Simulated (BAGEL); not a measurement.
**MgSH (SMILES [Mg][SH]) at NEVPT2(9,9)/6-31G(d) (density fitting with qzvpp-jkfit, spherical functions)**

Aim: the vertical ionisation energy of MgSH at NEVPT2(9,9)/6-31G* (density fitting with qzvpp-jkfit, spherical functions), from 2 runs. 

The results are computed with BAGEL 1.2.2.

4 further runs of the same task are left out: 4 set aside as unsound or not needed.

### 1 Starting point

MgSH has 3 atoms, charge 0, and is taken as a doublet. As SMILES, `[Mg][SH]`. The shape is that of a PBE0-D4/def2-TZVP optimisation.

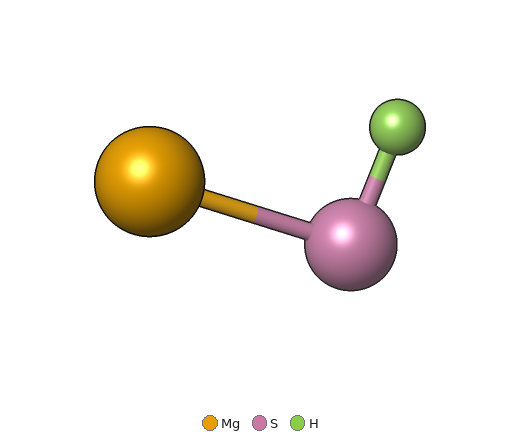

The structure, seen from a chosen angle (magnesium amber, sulfur pink, hydrogen green).

### 2 A single-point energy at NEVPT2(9,9)/6-31G(d) (density fitting with qzvpp-jkfit, spherical functions)

job.json reads:

```json
{ "bagel" : [

{
  "title" : "molecule",
  "basis" : "6-31gs.json",
  "df_basis" : "qzvpp-jkfit",
  "angstrom" : true,
  "geometry" : [
    { "atom" : "Mg", "xyz" : [       1.366100,      -0.566400,       0.678300 ] },
    { "atom" : "S", "xyz" : [      -0.680600,      -0.418400,      -0.415200 ] },
    { "atom" : "H", "xyz" : [      -0.696400,       0.920100,      -0.276400 ] }
  ]
},

{
  "title" : "hf",
  "charge" : 1
},

{
  "title" : "casscf",
  "nstate" : 1,
  "nact" : 9,
  "nclosed" : 10,
  "nspin" : 1,
  "maxiter" : 200,
  "natocc" : true
},

{
  "title" : "nevpt2",
  "nstate" : 1,
  "nact" : 9,
  "nclosed" : 10,
  "nspin" : 1,
  "maxiter" : 200,
  "natocc" : true,
  "ncore" : 6
}

]}
```

The basis set 6-31G* is read from a file made from the Basis Set Exchange's data (not shown).

Command:

```sh
$ BAGEL_NUM_THREADS=1 BAGEL job.json > job.out
```

Standard output:

```text
* using 1 threads per process

  ===============================================================
  ===============================================================

  *** Geometry ***

  { "atom" : "Mg", "xyz" : [      2.581555,     -1.070341,      1.281801 ] },
  { "atom" : "S", "xyz" : [     -1.286148,     -0.790661,     -0.784614 ] },
  { "atom" : "H", "xyz" : [     -1.316005,      1.738737,     -0.522320 ] },

  Number of auxiliary basis functions:      258

  Since a DF basis is specified, we compute 2- and 3-index integrals:
    o Being stored without compression. Storage requirement is 0.003 GB

  Number of basis functions:       38
  Number of electrons      :       29

    * METHOD: MOLECULE                             0.06

  *** RHF ***

  === Nuclear Repulsion ===
    52.3254873276

      * DIIS with orbital gradients will be used.

  === RHF iteration (6-31gs.json) ===
      0       -597.41594289          0.01305147           0.01
      1       -597.44793142          0.00445913           0.01
      2       -597.45137843          0.00114966           0.01
      3       -597.45179657          0.00036426           0.01
      4       -597.45184654          0.00013569           0.01
      5       -597.45185963          0.00004573           0.01
      6       -597.45186113          0.00000933           0.01
      7       -597.45186118          0.00000232           0.01
      8       -597.45186118          0.00000072           0.01
      9       -597.45186118          0.00000024           0.01
     10       -597.45186118          0.00000007           0.01
     11       -597.45186118          0.00000002           0.01
     12       -597.45186118          0.00000001           0.01
    * SCF iteration converged.

    * Permanent dipole moment:
           (   -3.592154,    -0.001950,    -1.948010) a.u.

    * METHOD: HF                                   0.15

  ---------------------------
      CASSCF calculation
  ---------------------------

    * nstate   :      1
    * nclosed  :     10
    * nact     :      9
    * nvirt    :     19
  === CASSCF iteration (6-31gs.json) ===

    * Using the second-order algorithm

      0  0      -597.71559389     9.22e-03      0.23

      1  0      -597.73550275     2.14e-03      0.21

      2  0      -597.76213723     1.87e-03      0.21

      3  0      -597.77183306     7.09e-04      0.20

      4  0      -597.77451037     5.81e-04      0.19

      5  0      -597.77598262     5.23e-04      0.19

      6  0      -597.77749249     5.36e-04      0.19

      7  0      -597.77873468     5.06e-04      0.21

      8  0      -597.77944957     4.00e-04      0.21

      9  0      -597.77978874     2.79e-04      0.19

     10  0      -597.77994181     1.83e-04      0.19

     11  0      -597.78000974     1.17e-04      0.19

     12  0      -597.78003934     7.46e-05      0.20

     13  0      -597.78005204     4.77e-05      0.20

     14  0      -597.78005745     3.07e-05      0.19

     15  0      -597.78005974     1.98e-05      0.19

     16  0      -597.78006071     1.28e-05      0.19

     17  0      -597.78006112     8.31e-06      0.20

     18  0      -597.78006130     5.39e-06      0.19

     19  0      -597.78006137     3.51e-06      0.20

     20  0      -597.78006140     2.28e-06      0.20

     21  0      -597.78006141     1.49e-06      0.20

     22  0      -597.78006142     9.70e-07      0.20

     23  0      -597.78006142     6.34e-07      0.20

     24  0      -597.78006142     4.15e-07      0.19

     25  0      -597.78006142     2.72e-07      0.20

     26  0      -597.78006142     1.79e-07      0.20

     27  0      -597.78006142     1.19e-07      0.19

     28  0      -597.78006142     7.88e-08      0.19

     29  0      -597.78006142     5.27e-08      0.18

     30  0      -597.78006142     3.55e-08      0.18

     31  0      -597.78006142     2.41e-08      0.18

     32  0      -597.78006142     1.66e-08      0.19

     33  0      -597.78006142     1.15e-08      0.18

     34  0      -597.78006142     8.07e-09      0.19

    * Second-order optimization converged. *

     guess   0:   closed 1111.....            open ....1....

  === FCI iteration ===

      0  0      -597.71591474     2.62e-03      0.01
      1  0      -597.77714842     6.88e-04      0.01
      2  0      -597.77991036     1.59e-04      0.01
      3  0      -597.78005189     3.69e-05      0.01
      4  0      -597.78006082     8.83e-06      0.01
      5  0      -597.78006137     2.31e-06      0.01
      6  0      -597.78006142     7.76e-07      0.01
      7  0      -597.78006142     3.03e-07      0.01
      8  0      -597.78006142     1.10e-07      0.01
      9  0      -597.78006142     3.54e-08      0.01
     10  0      -597.78006142     1.06e-08      0.01
     11  0      -597.78006142     2.87e-09      0.01
     12  0      -597.78006142     7.16e-10      0.01
     13  0      -597.78006142     2.02e-10      0.01
     14  0 *    -597.78006142     5.57e-11      0.01

     * ci vector, state   0, <S^2> = 0.7500
       2222a....     0.9804019877
       222.a2...     0.0649325412
       22.2a2...     0.0622956407

    * METHOD: CASSCF                               7.00

    * freezing 6 orbitals

  === DF-NEVPT2 calculation ===

    * 3-index integral transformation done
    * assembly done

      NEVPT2 correlation energy:   -0.0752124285      0.04

          (+0)     -0.0017256702
          (+0)'    -0.0003004845
          (+1)     -0.0008322367
          (+1)'    -0.0000266365
          (+2)     -0.0000850205
          (-1)     -0.0005410162
          (-1)'    -0.0352742977
          (-2)     -0.0364270661

      NEVPT2 total energy:       -597.8552738529

    * METHOD: NEVPT2                              33.29

  ===============================================================
```

Wall time 41 s (1 thread of Arm Neoverse V1, shared host); peak memory 1.5 GiB.

### 3 The singlet cation

job.json reads:

```json
{ "bagel": [

{
  "title": "molecule",
  "basis": "6-31gs.json",
  "df_basis": "qzvpp-jkfit",
  "angstrom": true,
  "geometry": [
    { "atom": "Mg", "xyz": [       1.366100,      -0.566400,       0.678300 ] },
    { "atom": "S", "xyz": [      -0.680600,      -0.418400,      -0.415200 ] },
    { "atom": "H", "xyz": [      -0.696400,       0.920100,      -0.276400 ] }
  ]
},

{
  "title": "hf",
  "charge": 1
},

{
  "title": "nevpt2",
  "nstate": 1,
  "nact": 9,
  "nclosed": 10,
  "charge": 1,
  "maxiter": 200,
  "natocc": true,
  "ncore": 6
}

]}
```

The basis set 6-31G* is read from a file made from the Basis Set Exchange's data (not shown).

Command:

```sh
$ BAGEL_NUM_THREADS=1 BAGEL job.json > job.out
```

Standard output:

```text
* using 1 threads per process

  ===============================================================
  ===============================================================

  *** Geometry ***

  { "atom" : "Mg", "xyz" : [      2.581555,     -1.070341,      1.281801 ] },
  { "atom" : "S", "xyz" : [     -1.286148,     -0.790661,     -0.784614 ] },
  { "atom" : "H", "xyz" : [     -1.316005,      1.738737,     -0.522320 ] },

  Number of auxiliary basis functions:      258

  Since a DF basis is specified, we compute 2- and 3-index integrals:
    o Being stored without compression. Storage requirement is 0.003 GB

  Number of basis functions:       38
  Number of electrons      :       29

    * METHOD: MOLECULE                             0.06

  *** RHF ***

  === Nuclear Repulsion ===
    52.3254873276

      * DIIS with orbital gradients will be used.

  === RHF iteration (6-31gs.json) ===
      0       -597.41594289          0.01305147           0.01
      1       -597.44793142          0.00445913           0.01
      2       -597.45137843          0.00114966           0.01
      3       -597.45179657          0.00036426           0.01
      4       -597.45184654          0.00013569           0.01
      5       -597.45185963          0.00004573           0.01
      6       -597.45186113          0.00000933           0.01
      7       -597.45186118          0.00000232           0.01
      8       -597.45186118          0.00000072           0.01
      9       -597.45186118          0.00000024           0.01
     10       -597.45186118          0.00000007           0.01
     11       -597.45186118          0.00000002           0.01
     12       -597.45186118          0.00000001           0.01
    * SCF iteration converged.

    * Permanent dipole moment:
           (   -3.592154,    -0.001950,    -1.948010) a.u.

    * METHOD: HF                                   0.15

    * freezing 6 orbitals
  ---------------------------
      CASSCF calculation
  ---------------------------

    * nstate   :      1
    * nclosed  :     10
    * nact     :      9
    * nvirt    :     19
  === CASSCF iteration (6-31gs.json) ===

    * Using the second-order algorithm

      0  0      -597.46262610     3.65e-03      0.24

      1  0      -597.48937650     2.46e-03      0.20

      2  0      -597.51462014     1.80e-03      0.19

      3  0      -597.52488529     8.92e-04      0.19

      4  0      -597.52815056     4.93e-04      0.18

      5  0      -597.52900495     3.11e-04      0.19

      6  0      -597.52975413     2.78e-04      0.18

      7  0      -597.53047508     2.76e-04      0.19

      8  0      -597.53105098     2.55e-04      0.20

      9  0      -597.53143192     2.16e-04      0.19

     10  0      -597.53166021     1.75e-04      0.20

     11  0      -597.53180271     1.42e-04      0.20

     12  0      -597.53190667     1.18e-04      0.20

     13  0      -597.53199655     1.04e-04      0.20

     14  0      -597.53208352     9.64e-05      0.21

     15  0      -597.53217319     9.37e-05      0.20

     16  0      -597.53226957     9.53e-05      0.20

     17  0      -597.53237688     1.01e-04      0.20

     18  0      -597.53250026     1.10e-04      0.20

     19  0      -597.53264604     1.22e-04      0.20

     20  0      -597.53282090     1.37e-04      0.20

     21  0      -597.53302917     1.53e-04      0.20

     22  0      -597.53326709     1.67e-04      0.20

     23  0      -597.53351638     1.74e-04      0.20

     24  0      -597.53374595     1.68e-04      0.21

     25  0      -597.53392742     1.49e-04      0.20

     26  0      -597.53405129     1.22e-04      0.20

     27  0      -597.53412654     9.33e-05      0.20

     28  0      -597.53416889     6.86e-05      0.20

     29  0      -597.53419180     4.93e-05      0.20

     30  0      -597.53420403     3.51e-05      0.21

     31  0      -597.53421058     2.51e-05      0.20

     32  0      -597.53421414     1.83e-05      0.21

     33  0      -597.53421611     1.36e-05      0.21

     34  0      -597.53421722     1.03e-05      0.21

     35  0      -597.53421785     7.94e-06      0.21

     36  0      -597.53421821     6.22e-06      0.21

     37  0      -597.53421843     4.92e-06      0.21

     38  0      -597.53421855     3.92e-06      0.20

     39  0      -597.53421863     3.13e-06      0.21

     40  0      -597.53421867     2.50e-06      0.21

     41  0      -597.53421870     2.00e-06      0.21

     42  0      -597.53421871     1.60e-06      0.21

     43  0      -597.53421872     1.27e-06      0.20

     44  0      -597.53421873     1.01e-06      0.20

     45  0      -597.53421873     8.04e-07      0.20

     46  0      -597.53421874     6.38e-07      0.20

     47  0      -597.53421874     5.06e-07      0.21

     48  0      -597.53421874     4.01e-07      0.20

     49  0      -597.53421874     3.17e-07      0.20

     50  0      -597.53421874     2.50e-07      0.20

     51  0      -597.53421874     1.98e-07      0.20

     52  0      -597.53421874     1.56e-07      0.20

     53  0      -597.53421874     1.23e-07      0.20

     54  0      -597.53421874     9.67e-08      0.20

     55  0      -597.53421874     7.61e-08      0.20

     56  0      -597.53421874     5.99e-08      0.20

     57  0      -597.53421874     4.71e-08      0.19

     58  0      -597.53421874     3.70e-08      0.19

     59  0      -597.53421874     2.91e-08      0.20

     60  0      -597.53421874     2.29e-08      0.20

     61  0      -597.53421874     1.80e-08      0.20

     62  0      -597.53421874     1.41e-08      0.19

     63  0      -597.53421874     1.11e-08      0.20

     64  0      -597.53421874     8.67e-09      0.19

    * Second-order optimization converged. *

     guess   0:   closed 1111.....            open .........

  === FCI iteration ===

      0  0      -597.44986672     2.82e-03      0.01
      1  0      -597.52676023     9.60e-04      0.01
      2  0      -597.53356964     2.90e-04      0.01
      3  0      -597.53416384     8.48e-05      0.01
      4  0      -597.53421416     2.45e-05      0.01
      5  0      -597.53421830     7.47e-06      0.01
      6  0      -597.53421868     2.57e-06      0.01
      7  0      -597.53421873     8.96e-07      0.01
      8  0      -597.53421874     2.99e-07      0.01
      9  0      -597.53421874     9.14e-08      0.01
     10  0      -597.53421874     2.51e-08      0.01
     11  0      -597.53421874     6.57e-09      0.01
     12  0      -597.53421874     1.75e-09      0.01
     13  0      -597.53421874     4.42e-10      0.01
     14  0      -597.53421874     1.09e-10      0.01
     15  0 *    -597.53421874     2.90e-11      0.01

     * ci vector, state   0, <S^2> = -0.0000
       2222.....    -0.9683872496
       222.2....     0.1232837040
       22.2.2...     0.0899800449

  === DF-NEVPT2 calculation ===

    * 3-index integral transformation done
    * assembly done

      NEVPT2 correlation energy:   -0.0673641884      0.04

          (+0)     -0.0018495814
          (+0)'    -0.0002835396
          (+1)     -0.0008205543
          (+1)'    -0.0000633456
          (+2)     -0.0000917853
          (-1)     -0.0003142108
          (-1)'    -0.0416051544
          (-2)     -0.0223360170

      NEVPT2 total energy:       -597.6015829276

    * METHOD: NEVPT2                              46.81

  ===============================================================
```

Run time: 47 s. Hardware: 1 thread of Arm Neoverse V1, shared host; peak memory 1.5 GiB.

### 4 Results

At NEVPT2(9,9)/6-31G* (density fitting with qzvpp-jkfit, spherical functions), 6 core orbitals frozen:

```
                                          quantity          value
                        doublet MgSH: total energy  -597.85527 Eh
                      singlet cation: total energy  -597.60158 Eh
vertical ionisation energy (to the singlet cation)       6.903 eV
```

In words: Removing an electron at fixed nuclei costs 6.90 eV (159 kcal/mol). Only the singlet of the ionised species was computed; a triplet could lie lower.
